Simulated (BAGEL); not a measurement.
# ClTl (TlCl) at RI-MP2/x2c-SVPall (density fitting with AutoAux)

What is the energy change on altering one bond length of ClTl (TlCl) at RI-MP2/x2c-SVPall (density fitting with AutoAux)? 

The calculation is run with BAGEL 1.2.2.

### Step 1. The structure to begin with

The species is ClTl (2 atoms), typed as a singlet with charge 0. As SMILES, `[Cl][Tl]`. The bond length is the measured one.

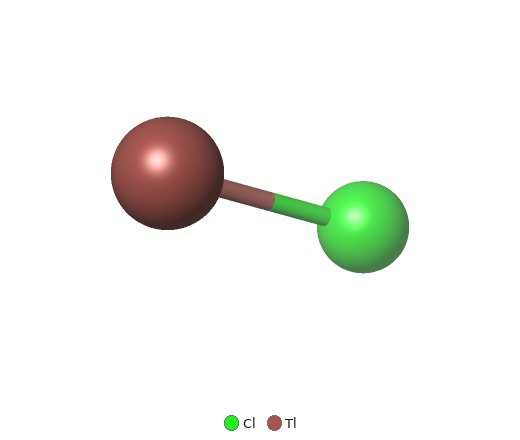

Viewed from a chosen angle; chlorine green, thallium brown.

### Step 2. A single-point energy at RI-MP2/x2c-SVPall (density fitting with AutoAux)

The input, input.json:

```json
{ "bagel": [

{
  "title": "molecule",
  "basis": "x2c-svpall.json",
  "df_basis": "x2c-svpall-autoaux.json",
  "angstrom": false,
  "geometry": [
    { "atom": "Cl", "xyz": [  0.00000000,  0.00000000,  0.00000000 ] },
    { "atom": "Tl", "xyz": [  0.00000000,  0.00000000,  4.69564061 ] }
  ]
},
{
  "title": "hf"
},
{
  "title": "mp2",
  "ncore": 39
}

]}
```

The basis set x2c-SVPall is read from a file made from the Basis Set Exchange's data (not shown).

Launch:

```bash
BAGEL_NUM_THREADS=1 BAGEL input.json > input.out
```

Output:

```text
* using 1 threads per process

  ===============================================================
  ===============================================================

  *** Geometry ***

  { "atom" : "Cl", "xyz" : [      0.000000,      0.000000,      0.000000 ] },
  { "atom" : "Tl", "xyz" : [      0.000000,      0.000000,      4.695641 ] },

  Number of auxiliary basis functions:      733

  Since a DF basis is specified, we compute 2- and 3-index integrals:
    o Being stored without compression. Storage requirement is 0.038 GB

  Number of basis functions:       80
  Number of electrons      :       98

    * METHOD: MOLECULE                             0.47

  *** RHF ***

  === Nuclear Repulsion ===
   293.2507221842

      * DIIS with orbital gradients will be used.

  === RHF iteration (x2c-svpall.json) ===
      0     -16775.92380858          0.00516934           0.22
      1     -16775.95553513          0.00277602           0.19
      2     -16775.96211565          0.00029691           0.19
      3     -16775.96230293          0.00012101           0.20
      4     -16775.96231917          0.00002902           0.19
      5     -16775.96232088          0.00000845           0.19
      6     -16775.96232108          0.00000299           0.19
      7     -16775.96232110          0.00000100           0.19
      8     -16775.96232111          0.00000038           0.19
      9     -16775.96232111          0.00000012           0.19
     10     -16775.96232111          0.00000002           0.20
     11     -16775.96232111          0.00000001           0.19
     12     -16775.96232111          0.00000000           0.20
    * SCF iteration converged.

    * Permanent dipole moment:
           (   -0.000000,     0.000000,    -1.979720) a.u.

    * METHOD: HF                                   3.43

  *** RHF ***

  === Nuclear Repulsion ===
   293.2507221842

      * DIIS with orbital gradients will be used.

  === RHF iteration (x2c-svpall.json) ===
      0     -16775.96232111          0.00000000           0.20
    * SCF iteration converged.

    * Permanent dipole moment:
           (   -0.000000,     0.000000,    -1.979720) a.u.

  === DF-MP2 calculation ===

    * freezing 39 orbitals
    * 3-index integral transformation done
    * assembly done

      MP2 correlation energy:   -0.3476899998      0.02

      MP2 total energy:       -16776.3100111054

    * METHOD: MP2                                  0.42

  ===============================================================
```

It took 4.8 s on 1 thread of AMD EPYC 9R14 (Zen 4), shared host; peak memory 0.2 GiB.

### Step 3. The distorted shape at the same level

The input, job.json:

```json
{ "bagel": [

{
  "title": "molecule",
  "basis": "x2c-svpall.json",
  "df_basis": "x2c-svpall-autoaux.json",
  "geometry": [
    { "atom": "Cl", "xyz": [     0.00000000,     0.00000000,    -4.69573131 ] },
    { "atom": "Tl", "xyz": [     0.00000000,     0.00000000,     4.69564061 ] }
  ]
},

{ "title": "hf" },

{ "title": "mp2", "ncore": 39 }

]}
```

The basis set x2c-SVPall is read from a file made from the Basis Set Exchange's data (not shown).

Launch:

```bash
BAGEL_NUM_THREADS=1 BAGEL job.json > job.out
```

Output:

```text
* using 1 threads per process

  ===============================================================
  ===============================================================

  *** Geometry ***

  { "atom" : "Cl", "xyz" : [      0.000000,      0.000000,     -4.695731 ] },
  { "atom" : "Tl", "xyz" : [      0.000000,      0.000000,      4.695641 ] },

  Number of auxiliary basis functions:      733

  Since a DF basis is specified, we compute 2- and 3-index integrals:
    o Being stored without compression. Storage requirement is 0.038 GB

  Number of basis functions:       80
  Number of electrons      :       98

    * METHOD: MOLECULE                             0.45

  *** RHF ***

  === Nuclear Repulsion ===
   146.6239450136

      * DIIS with orbital gradients will be used.

  === RHF iteration (x2c-svpall.json) ===
      0     -16775.64845496          0.00488998           0.21
      1     -16772.60375472          0.01756211           0.19
      2     -16775.68493483          0.00267270           0.19
      3     -16775.70021867          0.00143259           0.19
      4     -16775.70865680          0.00094135           0.19
      5     -16775.71295658          0.00072143           0.19
      6     -16775.71727401          0.00045423           0.19
      7     -16775.71771702          0.00019334           0.20
      8     -16775.71805716          0.00004813           0.19
      9     -16775.71806140          0.00002184           0.19
     10     -16775.71806358          0.00000691           0.19
     11     -16775.71806392          0.00000180           0.18
     12     -16775.71806394          0.00000056           0.18
     13     -16775.71806394          0.00000024           0.19
     14     -16775.71806394          0.00000008           0.18
     15     -16775.71806394          0.00000001           0.18
     16     -16775.71806394          0.00000000           0.19
    * SCF iteration converged.

    * Permanent dipole moment:
           (    0.000000,    -0.000000,    -6.329939) a.u.

    * METHOD: HF                                   4.10

  *** RHF ***

  === Nuclear Repulsion ===
   146.6239450136

      * DIIS with orbital gradients will be used.

  === RHF iteration (x2c-svpall.json) ===
      0     -16775.71806394          0.00000000           0.18
    * SCF iteration converged.

    * Permanent dipole moment:
           (    0.000000,    -0.000000,    -6.329939) a.u.

  === DF-MP2 calculation ===

    * freezing 39 orbitals
    * 3-index integral transformation done
    * assembly done

      MP2 correlation energy:   -0.3520821836      0.02

      MP2 total energy:       -16776.0701461219

    * METHOD: MP2                                  0.40

  ===============================================================
```

It took 5.4 s on 1 thread of AMD EPYC 9R14 (Zen 4), shared host; peak memory 0.2 GiB.

### Step 4. Summary of results

At RI-MP2/x2c-SVPall (density fitting with AutoAux), 39 core orbitals frozen:

| quantity | value |
| --- | --- |
| first shape: total energy | -16776.31001 Eh |
| first shape: correlation energy (39 core orbitals frozen) | -347.7 mEh |
| distorted shape: total energy | -16776.07015 Eh |
| distorted shape: correlation energy (39 core orbitals frozen) | -352.1 mEh |
| energy change with the Cl1–Tl2 bond stretched from 2.485 to 4.970 Å | 6.527 eV |

One bond (distorted shape) is far stretched, which a spin-restricted single reference describes badly; perturbation theory on it can break down and give far too much correlation. With the Cl1–Tl2 bond stretched from 2.485 to 4.970 Å the energy rises by 6.53 eV (630 kJ/mol). The first shape isn't relaxed at this level, so the change isn't measured from a minimum. A restricted reference can't describe the breaking bond well at this length. The basis (first shape) was made for a relativistic Hamiltonian, but the run is non-relativistic. The basis (distorted shape) was made for a relativistic Hamiltonian, but the run is non-relativistic.
